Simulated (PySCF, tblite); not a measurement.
**C5H14AsB: geometry, infrared bands and NMR shifts**

Aim: predict the infrared bands and NMR shifts of C5H14AsB (`B[AsH]C(CC)CC`).

Computed with tblite 0.8.0 and PySCF 2.14.0, with density-fitted response routines of our own, on a single molecule in the gas phase. Atoms count from 0, in the outputs and in this text.

## (1) The starting structure

21 atoms, charge 0, multiplicity 1; geometry from: force field or distance geometry start.

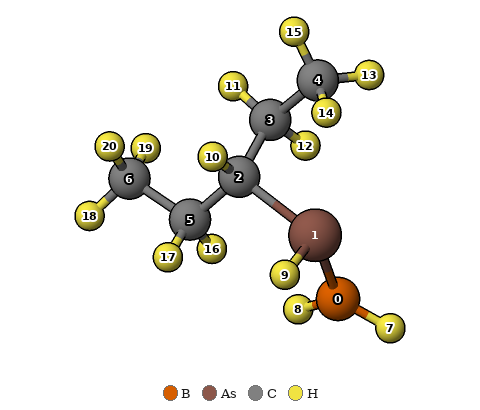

As it starts; boron orange, arsenic brown, carbon grey, hydrogen yellow, atoms numbered; sticks join atoms by distance.

## (2) Geometry optimisation with GFN2-xTB

The job: settings as JSON, then the geometry in Å.

```
{"job": {"kind": "relax", "xc": "GFN2-xTB", "basis": "xTB"}, "charge": 0, "multiplicity": 1}
B     -0.963900     2.720400    -0.128700
As    -1.109800     1.173200     1.154500
C      0.083800    -0.253700     0.472300
C     -0.679100    -0.996700    -0.599600
C     -1.920000    -1.593900     0.076900
C      1.342200     0.365200     0.005600
C      2.329900    -0.661200    -0.554100
H     -1.780800     3.568800    -0.123800
H     -0.040600     2.809900    -0.822800
H     -0.522600     1.532400     2.575900
H      0.333000    -0.918300     1.323600
H     -0.094800    -1.758500    -1.134300
H     -1.088300    -0.204400    -1.268800
H     -2.837500    -1.324200    -0.487300
H     -2.046500    -1.093300     1.077700
H     -1.789300    -2.679600     0.234100
H      1.221100     1.168100    -0.750700
H      1.850900     0.823800     0.880700
H      3.315500    -0.161600    -0.597900
H      1.990800    -0.996100    -1.525300
H      2.397300    -1.503400     0.191400
```

Started as:

```
$ OMP_NUM_THREADS=1 python probes_run.py task.json out
```

One launch serves the whole session: the jobs run in the order shown.

The program printed:

```text
step      E/eV     max force
  0    -581.76473    1.925
  1    -581.97596    1.279
  2    -582.16137    0.660
  3    -582.24791    0.779
  4    -582.32766    0.483
  5    -582.35804    0.369
  6    -582.37987    0.316
  7    -582.40007    0.354
  8    -582.42462    0.385
  9    -582.45048    0.385
 10    -582.47431    0.380
 11    -582.49324    0.275
 12    -582.51079    0.344
 13    -582.52840    0.395
 14    -582.54410    0.263
 15    -582.55757    0.256
 16    -582.56979    0.287
 17    -582.58154    0.372
 18    -582.59218    0.305
 19    -582.60071    0.192
 20    -582.60774    0.154
 21    -582.61404    0.221
 22    -582.61966    0.210
 23    -582.62443    0.123
 24    -582.62908    0.156
 25    -582.63521    0.250
 26    -582.64320    0.318
 27    -582.65114    0.234
 28    -582.65746    0.172
 29    -582.66283    0.178
 30    -582.66933    0.299
 31    -582.67836    0.334
 32    -582.68466    0.341
 33    -582.69429    0.261
 34    -582.70115    0.228
 35    -582.71410    0.303
 36    -582.72253    0.350
 37    -582.74157    0.391
 38    -582.75449    0.298
 39    -582.76746    0.280
 40    -582.76955    0.514
 41    -582.78230    0.219
 42    -582.78859    0.188
 43    -582.80111    0.270
 44    -582.80607    0.230
 45    -582.81173    0.165
 46    -582.81413    0.139
 47    -582.81670    0.146
 48    -582.81907    0.145
 49    -582.82173    0.187
 50    -582.82421    0.158
 51    -582.82672    0.126
 52    -582.82943    0.165
 53    -582.83277    0.195
 54    -582.83655    0.181
 55    -582.83868    0.141
 56    -582.84069    0.091
 57    -582.84224    0.147
 58    -582.84366    0.137
 59    -582.84506    0.130
 60    -582.84615    0.079
 61    -582.84710    0.079
 62    -582.84797    0.079
 63    -582.84942    0.081
 64    -582.85044    0.082
 65    -582.85135    0.055
 66    -582.85199    0.064
 67    -582.85288    0.073
 68    -582.85406    0.103
 69    -582.85529    0.091
 70    -582.85626    0.073
 71    -582.85706    0.069
 72    -582.85793    0.069
 73    -582.85883    0.079
 74    -582.85946    0.053
 75    -582.85982    0.037
 76    -582.86011    0.071
 77    -582.86053    0.053
 78    -582.86125    0.041
 79    -582.86159    0.049
 80    -582.86186    0.044
 81    -582.86215    0.037
 82    -582.86252    0.034
 83    -582.86291    0.035
 84    -582.86326    0.037
 85    -582.86362    0.039
 86    -582.86398    0.042
 87    -582.86429    0.036
 88    -582.86454    0.037
 89    -582.86475    0.031
 90    -582.86495    0.028
 91    -582.86516    0.026
 92    -582.86537    0.031
 93    -582.86560    0.041
 94    -582.86588    0.047
 95    -582.86616    0.046
 96    -582.86637    0.040
 97    -582.86657    0.035
 98    -582.86676    0.030
 99    -582.86698    0.035
100    -582.86720    0.037
101    -582.86737    0.031
102    -582.86750    0.028
103    -582.86763    0.029
104    -582.86775    0.030
105    -582.86788    0.032
106    -582.86803    0.033
107    -582.86820    0.025
108    -582.86836    0.023
109    -582.86848    0.024
110    -582.86858    0.020
111    -582.86868    0.017
112    -582.86876    0.015
113    -582.86882    0.017
114    -582.86888    0.017
115    -582.86894    0.019
116    -582.86901    0.019
117    -582.86909    0.018
118    -582.86916    0.022
119    -582.86924    0.019
120    -582.86932    0.014
121    -582.86941    0.017
122    -582.86950    0.019
123    -582.86958    0.022
124    -582.86969    0.020
125    -582.86983    0.022
126    -582.86995    0.019
127    -582.87002    0.017
128    -582.87006    0.015
129    -582.87009    0.013
130    -582.87013    0.018
131    -582.87016    0.016
132    -582.87019    0.011
133    -582.87022    0.011
134    -582.87024    0.013
135    -582.87028    0.015
136    -582.87032    0.015
137    -582.87038    0.017
138    -582.87045    0.018
139    -582.87050    0.017
140    -582.87054    0.012
141    -582.87058    0.012
142    -582.87061    0.014
143    -582.87064    0.013
144    -582.87066    0.014
145    -582.87070    0.015
146    -582.87073    0.014
147    -582.87077    0.016
148    -582.87080    0.014
149    -582.87084    0.014
150    -582.87087    0.013
151    -582.87091    0.017
152    -582.87097    0.021
153    -582.87103    0.019
154    -582.87108    0.021
155    -582.87113    0.016
156    -582.87118    0.016
157    -582.87124    0.017
158    -582.87128    0.015
159    -582.87133    0.013
160    -582.87136    0.016
161    -582.87140    0.016
162    -582.87144    0.014
163    -582.87149    0.016
164    -582.87153    0.016
165    -582.87156    0.015
166    -582.87159    0.013
167    -582.87163    0.013
168    -582.87168    0.014
169    -582.87173    0.015
170    -582.87177    0.018
171    -582.87181    0.017
172    -582.87184    0.013
173    -582.87186    0.010
```

Relaxation path: (not every step is listed)

| step | energy from step 0 (eV) | largest force (eV/Å) |
| --- | --- | --- |
| 0 | 0.0000 | 1.9245 |
| 1 | -0.2112 | 1.2793 |
| 2 | -0.3966 | 0.6598 |
| 3 | -0.4832 | 0.7793 |
| 4 | -0.5629 | 0.4828 |
| 5 | -0.5933 | 0.3694 |
| 6 | -0.6151 | 0.3160 |
| 7 | -0.6353 | 0.3536 |
| 8 | -0.6599 | 0.3850 |
| 24 | -0.8644 | 0.1562 |
| 40 | -1.0048 | 0.5137 |
| 56 | -1.0760 | 0.0915 |
| 72 | -1.0932 | 0.0691 |
| 88 | -1.0998 | 0.0370 |
| 104 | -1.1030 | 0.0302 |
| 120 | -1.1046 | 0.0137 |
| 136 | -1.1056 | 0.0146 |
| 152 | -1.1062 | 0.0212 |
| 168 | -1.1069 | 0.0140 |
| 169 | -1.1070 | 0.0153 |
| 170 | -1.1070 | 0.0177 |
| 171 | -1.1071 | 0.0175 |
| 172 | -1.1071 | 0.0126 |
| 173 | -1.1071 | 0.0102 |

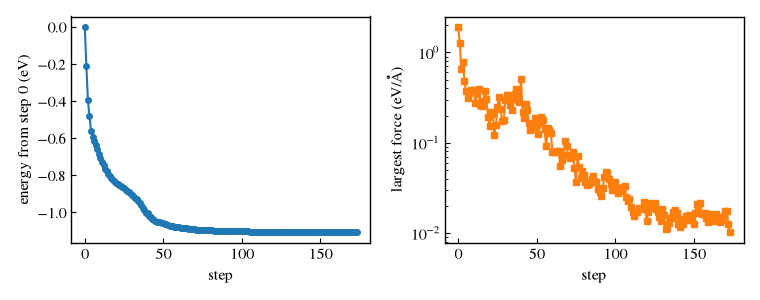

Energy and largest force along the relaxation.

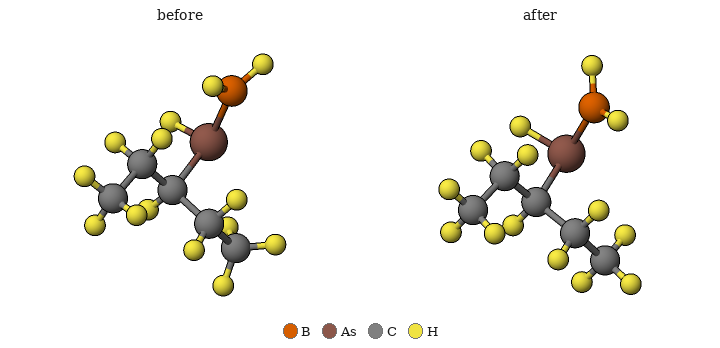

The geometry before (left) and after (right).

Close pairs (by a distance rule), those that changed most:

| bond | before (Å) | after (Å) | change (Å) |
| --- | --- | --- | --- |
| As1–H9 | 1.579 | 1.507 | -0.072 |
| C2–C5 | 1.478 | 1.528 | +0.050 |
| B0–As1 | 2.015 | 1.969 | -0.047 |
| As1–C2 | 1.981 | 2.021 | +0.040 |
| C6–H20 | 1.127 | 1.088 | -0.039 |
| C4–H14 | 1.126 | 1.093 | -0.033 |
| C4–H13 | 1.110 | 1.088 | -0.022 |
| C3–H12 | 1.115 | 1.094 | -0.021 |

The final coordinates are the input of the step that follows.

## (3) Harmonic vibrations with GFN2-xTB

The job: settings as JSON, then the geometry in Å.

```
{"job": {"kind": "ir", "xc": "GFN2-xTB", "basis": "xTB"}, "charge": 0, "multiplicity": 1}
B     -1.042914     2.602979     0.096858
As    -1.059025     1.171755     1.448654
C      0.063105    -0.231280     0.522240
C     -0.732272    -0.896932    -0.596652
C     -2.009231    -1.551253    -0.084858
C      1.372996     0.380895     0.028343
C      2.394743    -0.649572    -0.443885
H     -0.930438     3.728491     0.403447
H     -1.297186     2.378764    -1.026965
H      0.068618     1.710746     2.291528
H      0.301268    -0.993752     1.276031
H     -0.116993    -1.661607    -1.078431
H     -0.984099    -0.151857    -1.357066
H     -2.521527    -2.074822    -0.889339
H     -2.687520    -0.798690     0.324501
H     -1.778859    -2.267584     0.702545
H      1.159959     1.083122    -0.784198
H      1.822717     0.954243     0.847590
H      3.333388    -0.159729    -0.695486
H      2.045203    -1.179327    -1.326520
H      2.589147    -1.377647     0.341192
```

The program printed:

```text
mode    cm-1     km/mol
  1      48.9      0.24
  2      76.7      0.23
  3      97.7      0.07
  4     135.5      0.45
  5     188.9      0.23
  6     199.0      0.56
  7     210.6      1.01
  8     243.8      0.20
  9     255.7      4.69
 10     307.7      6.66
 11     351.3      2.22
 12     442.4      0.29
 13     495.0     14.92
 14     584.2      2.36
 15     600.2      5.76
 16     709.6     53.97
 17     727.2     19.86
 18     795.0    103.23
 19     802.5      9.80
 20     837.7      2.03
 21     905.1      3.36
 22     966.7      7.27
 23    1021.5      1.74
 24    1055.0      3.82
 25    1076.9      0.63
 26    1086.8      1.24
 27    1129.0      1.86
 28    1154.9     15.30
 29    1169.7     70.55
 30    1211.1      6.86
 31    1244.3      1.20
 32    1268.2      3.08
 33    1303.2      2.34
 34    1336.8      0.50
 35    1354.0      0.64
 36    1407.3      3.79
 37    1414.0      1.42
 38    1479.1      0.23
 39    1483.4      0.42
 40    1489.9      3.77
 41    1493.5      3.27
 42    1503.7      1.40
 43    1510.2      2.73
 44    1862.0    716.35
 45    2598.5    124.35
 46    2630.0    150.37
 47    2875.7     53.88
 48    2914.0     51.61
 49    2940.1      2.89
 50    2944.0     64.07
 51    2960.7     18.32
 52    2967.8     99.28
 53    3015.6     32.35
 54    3025.1     44.75
 55    3028.9     21.99
 56    3029.2     60.46
 57    3040.7     32.75
```

Which atoms move in the most intense modes:

| cm⁻¹ | km/mol | atoms |
| --- | --- | --- |
| 795 | 103.2 | H9 36 %, H8 24 %, B0 19 %, H7 16 % |
| 1170 | 70.5 | H8 44 %, H7 42 %, B0 11 % |
| 1862 | 716.4 | H9 99 % |
| 2598 | 124.3 | H8 78 %, H7 17 % |
| 2630 | 150.4 | H7 76 %, H8 14 %, B0 10 % |
| 2944 | 64.1 | H12 31 %, H16 30 %, H11 24 % |
| 2968 | 99.3 | H14 70 %, H11 22 % |
| 3029 | 60.5 | H13 65 %, H20 20 % |

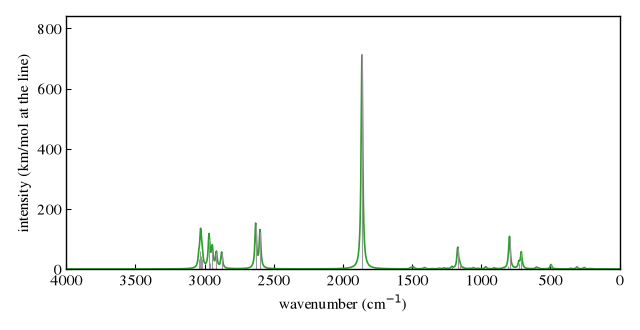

The infrared spectrum from these modes, unscaled. Lines are broadened to a width of 14 cm⁻¹ (Lorentzian).

## (4) NMR shieldings: PBE0/pcSseg-1

Same as in step 3 but for these lines:

```diff
@@ -1,2 +1,2 @@
-{"job": {"kind": "ir", "xc": "GFN2-xTB", "basis": "xTB"}, "charge": 0, "multiplicity": 1}
+{"job": {"kind": "nmr", "xc": "PBE0", "basis": "pcSseg-1"}, "charge": 0, "multiplicity": 1}
 B     -1.042914     2.602979     0.096858
```

With the program's defaults for keys left out, this is: GIAO PBE0/pcSseg-1 NMR shielding, non-relativistic, gas phase.

The program printed:

```text
coarse grid: 73024 points
cycle   1  E = -2458.7735060629  dE = -4.475e-01  |g| = 7.748e-01  |ddm| = 3.945e+00
cycle   2  E = -2458.7619409724  dE =  1.157e-02  |g| = 6.642e-01  |ddm| = 8.561e-01
cycle   3  E = -2458.8274503338  dE = -6.551e-02  |g| = 1.358e-01  |ddm| = 6.029e-01
cycle   4  E = -2458.8317086484  dE = -4.258e-03  |g| = 4.410e-02  |ddm| = 1.849e-01
cycle   5  E = -2458.8322126813  dE = -5.040e-04  |g| = 8.948e-03  |ddm| = 4.578e-02
cycle   6  E = -2458.8322331195  dE = -2.044e-05  |g| = 1.622e-03  |ddm| = 1.110e-02
cycle   7  E = -2458.8322338506  dE = -7.311e-07  |g| = 8.203e-04  |ddm| = 3.078e-03
final grid: 155536 points
cycle   8  E = -2458.8322349988  dE =  2.949e-09  |g| = 1.142e-03  |ddm| = 3.792e-03
cycle   9  E = -2458.8322346293  dE =  3.694e-07  |g| = 1.594e-03  |ddm| = 3.059e-03
cycle  10  E = -2458.8322353947  dE = -7.653e-07  |g| = 1.030e-04  |ddm| = 1.801e-03
cycle  11  E = -2458.8322353973  dE = -2.600e-09  |g| = 1.420e-05  |ddm| = 9.896e-05
cycle  12  E = -2458.8322353973  dE = -3.274e-11  |g| = 8.680e-06  |ddm| = 2.583e-05
converged SCF energy = -2458.8322353973

GIAO shielding tensors (ppm)
atom      isotropic    diamagn.    paramagn.     s11        s22        s33       span
  0 B       -4.562     194.137    -198.699   -135.904    -22.981    145.198    281.101
  1 As    1408.849    2878.657   -1469.808   1151.945   1397.627   1676.974    525.029
  2 C      130.812     249.954    -119.142    111.131    127.756    153.548     42.417
  3 C      159.955     248.669     -88.714    148.067    161.741    170.057     21.990
  4 C      167.171     247.042     -79.871    155.895    163.068    182.550     26.655
  5 C      140.985     248.354    -107.368    116.977    137.228    168.751     51.774
  6 C      169.975     246.786     -76.811    150.850    171.402    187.672     36.822
  7 H       21.685      29.844      -8.159     10.220     26.735     28.100     17.880
  8 H       21.594      30.532      -8.938      8.255     26.694     29.834     21.579
  9 H       27.547      31.192      -3.645     20.613     24.860     37.168     16.556
 10 H       29.798      34.697      -4.899     27.119     28.677     33.598      6.479
 11 H       29.581      32.882      -3.302     23.326     30.358     35.057     11.731
 12 H       29.753      33.143      -3.390     26.017     28.087     35.153      9.136
 13 H       30.268      28.358       1.910     25.391     27.329     38.084     12.693
 14 H       29.939      30.204      -0.264     24.199     31.467     34.153      9.954
 15 H       30.698      29.957       0.741     26.693     28.531     36.869     10.176
 16 H       30.458      33.347      -2.889     25.848     31.875     33.650      7.801
 17 H       29.810      33.195      -3.385     22.755     32.694     33.981     11.226
 18 H       30.640      28.404       2.236     25.871     27.731     38.318     12.447
 19 H       30.378      30.772      -0.394     25.131     30.352     35.652     10.521
 20 H       31.159      30.215       0.944     26.985     29.222     37.271     10.286
```

It took 84 s on 1 thread of Arm Neoverse N1, shared host; peak memory 1 GiB.

The references, computed at this level on geometries of the same kind, shield at (ppm): ¹H TMS 31.72, ¹³C TMS 186.9, ¹¹B BF3·OEt2 100.1, ⁷⁵As AsH3 1989. Their shielding less the atom's gives the shift. The references are single molecules in the gas phase. Shifts against hydride references such as AlH4− lie on their own scale. Atoms listed in one row are averaged.

| atoms | environment | σ (ppm) | δ (ppm) |
| --- | --- | --- | --- |
| C2 | sp3 CH bonded to As | 130.8 | 56.1 |
| C3, C5 | sp3 CH2 | 150.5 | 36.5 |
| C4, C6 | methyl carbon | 168.6 | 18.4 |
| H7, H8 | hydrogen on a boron bonded to As | 21.64 | 10.08 |
| H9 | hydrogen on an arsenic bonded to C, B | 27.55 | 4.17 |
| H12, H17 | hydrogen on an sp3 CH2 | 29.78 | 1.94 |
| H10 | hydrogen on an sp3 CH bonded to As | 29.80 | 1.92 |
| H11, H16 | hydrogen on an sp3 CH2 | 30.02 | 1.70 |
| H13, H14, H15, H18, H19, H20 | hydrogen on a methyl carbon | 30.51 | 1.20 |
| B0 | boron bonded to As, 2 H | -4.6 | 104.6 |
| As1 | arsenic bonded to C, B, H | 1409 | 580 |

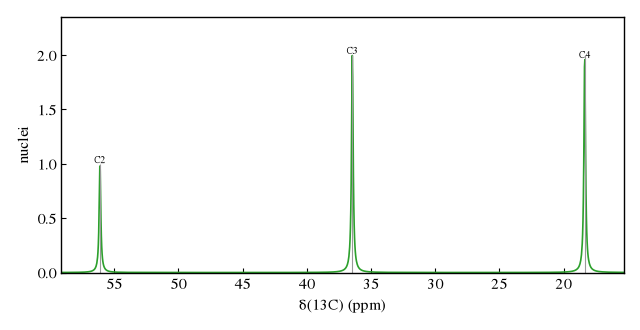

¹³C lines at the computed shifts, without couplings. Lines are broadened to a width of 0.15 ppm (Lorentzian).

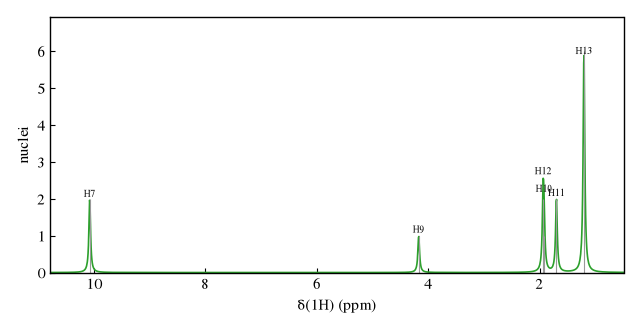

¹H lines at the computed shifts, without couplings. Lines are broadened to a width of 0.04 ppm (Lorentzian).

Charges from the same density, by scheme (e):

| atoms | Mulliken | IAO | Hirshfeld | ESP fit |
| --- | --- | --- | --- | --- |
| B0 | 0.02 | -0.21 | 0.06 | 0.34 |
| As1 | -0.08 | 0.26 | 0.11 | -0.29 |
| C2 | -0.44 | -0.24 | -0.05 | 0.06 |
| C3, C5 | -0.22 | -0.24 | -0.07 | 0.09 |
| C4, C6 | -0.26 | -0.42 | -0.12 | -0.30 |

Hirshfeld charges:

B0 0.06; As1 0.11; C2 -0.05; C3 -0.07; C4 -0.12; C5 -0.07; C6 -0.12; H7 -0.06; H8 -0.06; H9 -0.02; H10 0.03; H11 0.04; H12 0.03; H13 0.04; H14 0.03; H15 0.04; H16 0.03; H17 0.03; H18 0.04; H19 0.04; H20 0.04

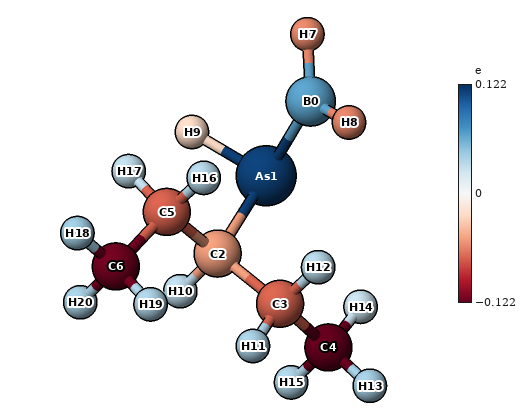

Hirshfeld charges, as colours on the atoms.

Mayer bond orders: B0–As1 1.16, As1–C2 0.97, C2–C3 0.98, C3–C4 1.06, C2–C5 0.99, C5–C6 1.06.

## (5) Outcome

| quantity | value |
| --- | --- |
| strongest single infrared mode (GFN2-xTB) | 1862 cm⁻¹, 716 km/mol |
| zero-point energy (GFN2-xTB) | 110.1 kcal/mol |
| ¹³C shifts against TMS (PBE0/pcSseg-1, means over atoms taken as alike) | 56.1, 36.5, 18.4 ppm |
| ¹H shifts against TMS (PBE0/pcSseg-1, means over atoms taken as alike) | 10.08, 4.17, 1.94, 1.92, 1.70, 1.20 ppm |
| ¹¹B shifts against BF3·OEt2 (PBE0/pcSseg-1) | 104.6 ppm |
| ⁷⁵As shifts against AsH3 (PBE0/pcSseg-1) | 580 ppm |

**Reading.** The optimisation took 173 steps and gained 1.107 eV; among the close pairs (by a distance rule), As1–H9 changed most, from 1.579 to 1.507 Å. All 57 modes are real, so the xTB geometry is a minimum. The strongest single mode, at 1862 cm⁻¹, moves mainly H9. GFN2-xTB is a fitted tight-binding method: band positions and strengths are rough. Its intensities can rank the bands wrongly. At PBE0/pcSseg-1: The widest tensor belongs to As1: span 525 ppm, with a paramagnetic part of -1470 ppm. Spin-orbit coupling is left out, which matters for shieldings and couplings at and beside the heavy atoms.
